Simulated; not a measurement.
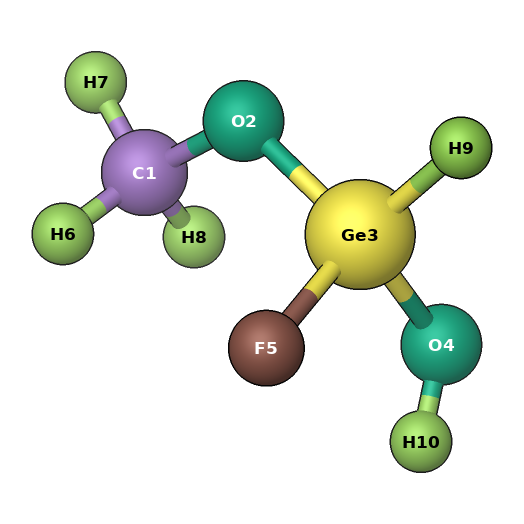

The atoms are numbered. Computed geometry: PBE0-D4/def2-TZVP optimisation. No frequency run is at hand to confirm it as a minimum.

Give the bond lengths.

```tsv
bond	length (Å)
C1–O2	1.416
C1–H6	1.095
C1–H7	1.091
C1–H8	1.095
O2–Ge3	1.746
Ge3–O4	1.758
Ge3–F5	1.738
Ge3–H9	1.520
O4–H10	0.961
```

Timing: the PBE0-D4/def2-TZVP relaxation behind this took 46 s of wall time on one NVIDIA H100 GPU, with 2 threads of AMD EPYC 7R13. Shared host and GPU; development build.
